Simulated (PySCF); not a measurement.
H2O2 (SMILES OO)

```yaml
atoms:
  - { symbol: O, position_ang: [-0.6044, 0.1649, 0.3562] }
  - { symbol: O, position_ang: [0.4328, -0.4626, -0.3809] }
  - { symbol: H, position_ang: [-0.8333, 0.8968, -0.2331] }
  - { symbol: H, position_ang: [1.1803, -0.3552, 0.2231] }
```

Geometry: PBE0-D3(BJ)/def2-SVP.

The calculation used PySCF 2.14.0, density-fitted response routines, DFT single point, gas phase, functional PBE0.

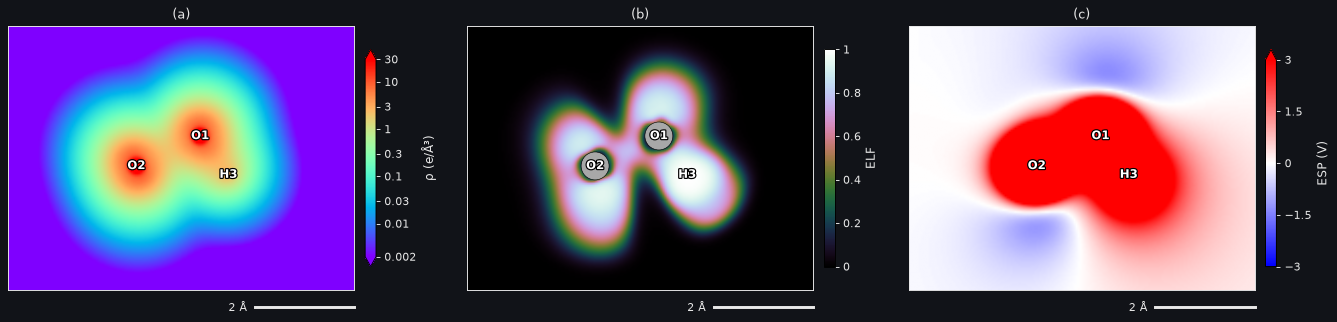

Figure 1. (a) electron density; (b) electron localisation function; (c) electrostatic potential on the plane of atoms O2, O1 and H3. Grey discs cover the atomic cores in the ELF map.

Describe what can be read from this map.

Answer. Atoms in the plane: O and H.
O–O (1.42 Å): ρ at the midpoint is about 2.1 e/Å³; the ELF peaks at about 0.75 between the atoms: localised, covalent bonding.
O–H (0.97 Å): ρ at the midpoint is about 3.9 e/Å³; the ELF climbs to about 1 towards the hydrogen, as it does in any bond to H: an ordinary covalent bond to hydrogen.
The ELF also peaks beside O2 and O1, away from the bonds: lone-pair regions.
Outside the dense part of the molecule the potential is most negative (−1.3 V) near O1 and O2.

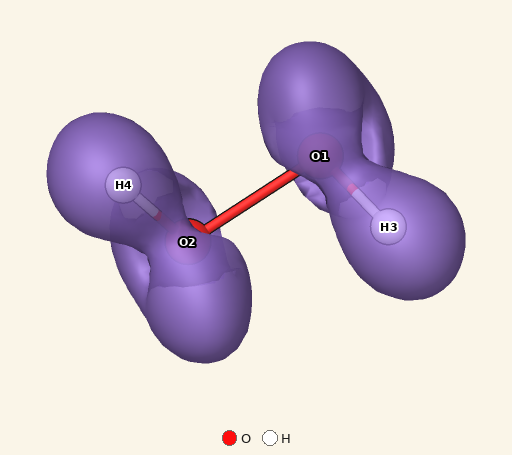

Figure 2. Isosurface of the electron localisation function at 0.8 (purple), seen across its widest extent. Core shells and regions of very low density are left out.

Describe the localisation domains.

Answer. The ELF exceeds this value in two joined regions spread over several atoms (H, O), in which their bonds and any lone pairs are merged.

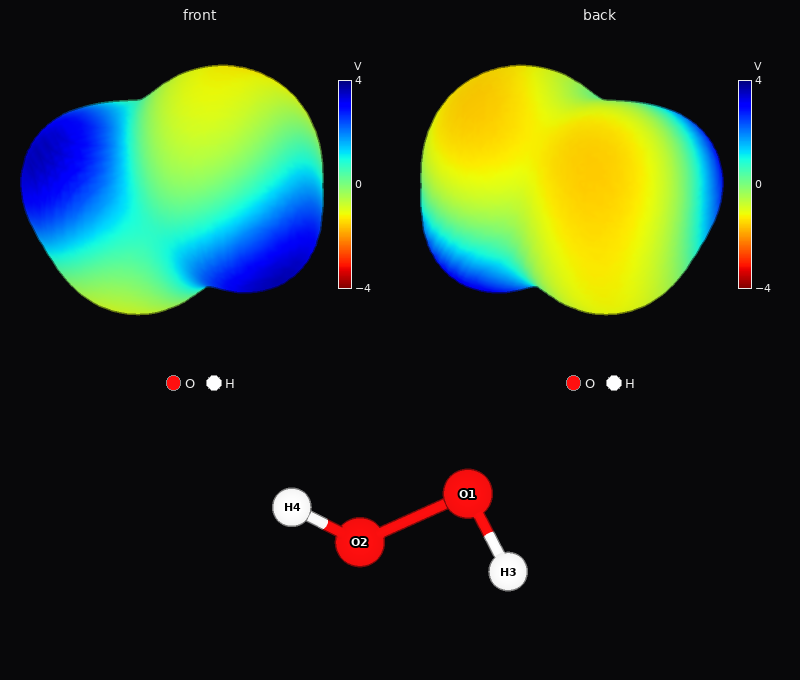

Figure 3. The electrostatic potential painted on the density surface at 0.004 e/bohr³, seen from the front and from behind; red is negative and blue positive. The bare structure is drawn below in the same view.

Describe the electrostatic potential map.

Answer. The most negative region (about −1.6 V) lies over O1 and O2, the most positive (about +3.6 V) over H3 and H4.

Timing: the PySCF run behind this (4 atoms in its input) took 1 s (wall time) on one thread of Arm Neoverse V2, with a peak memory of 0.45 GiB. The host was shared with other jobs.
